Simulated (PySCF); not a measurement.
C$_{6}$H$_{15}$OP

The calculation's input:

```
{"job": {"kind": "nmr", "xc": "PBE0", "basis": "pcSseg-1"}, "charge": 0, "multiplicity": 1}
C      3.006172    -0.279242    -0.945307
C      2.535385    -0.637029     0.454132
P      0.928901     0.111337     0.925445
O      0.519342    -0.205056     2.296094
C     -0.285499    -0.373672    -0.358340
C     -1.700818    -0.033278     0.102147
C     -1.836421     1.471529     0.300558
C     -2.729982    -0.552482    -0.898456
H      2.369495    -0.735757    -1.699075
H      2.986936     0.799423    -1.086344
H      4.024890    -0.626783    -1.104305
H      3.249271    -0.292918     1.208951
H      2.430348    -1.718916     0.581258
H      1.165409     1.469718     0.698047
H     -0.052230     0.115724    -1.304568
H     -0.182478    -1.456462    -0.489151
H     -1.859995    -0.522508     1.069503
H     -1.148613     1.802806     1.078237
H     -1.611654     2.005180    -0.621675
H     -2.847512     1.726779     0.608597
H     -2.640980    -1.629739    -1.022011
H     -3.737474    -0.330396    -0.554963
H     -2.587246    -0.081272    -1.869578
```

Run with:

```sh
OMP_NUM_THREADS=1 python probes_run.py task.json out
```

Geometry: GFN2-xTB.

Computed with PBE0/pcSseg-1, SCF density, gas phase, non-relativistic in PySCF.

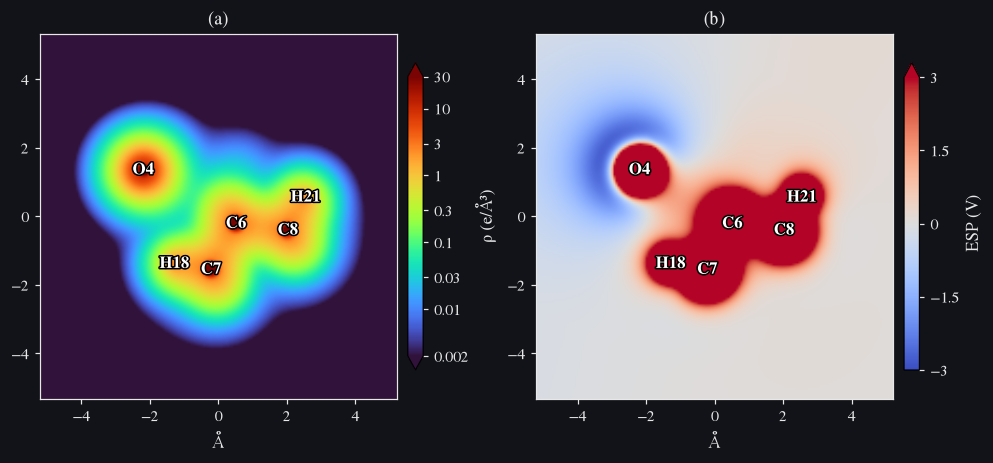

Figure 1. (a) total electron density; (b) molecular electrostatic potential on the plane of atoms C6, C7 and H18.

Question: Describe what can be read from this map.

Answer: The plane passes through O, C and H nuclei.
C–C (1.52 Å): ρ is about 1.6 e/Å³ halfway.
C–H (1.09 Å): ρ is about 2 e/Å³ halfway.
In this plane, outside the dense part of the molecule, the potential is most negative (−2.7 V) near O4.

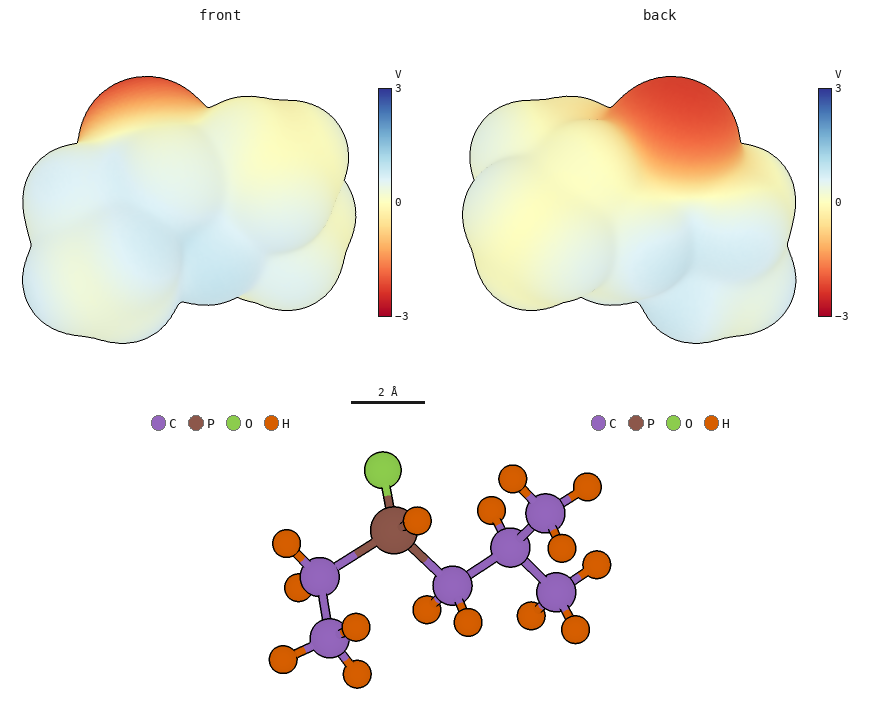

Figure 2. The molecular electrostatic potential painted on the density surface at 0.001 e/bohr³, seen from the front and from behind; the colour scale runs from red (negative) to blue (positive). The bare structure is drawn below in the same view.

Question: Which sites attract a positive test charge, and which a negative one?

Answer: A positive charge is drawn to the negative regions and a negative charge to the positive ones. The most negative region (about −2.2 V) lies over O4, the most positive (about +0.8 V) over the C, H and P atoms. O4 is a likely acceptor of a hydrogen bond.

Question: What dipole moment does the calculation give?

Answer: Its dipole moment is 3.87 D.

The PBE0/pcSseg-1 NMR shielding run behind this (23 atoms in its input) needed 2.6 min (wall time) on one thread (processor not recorded).
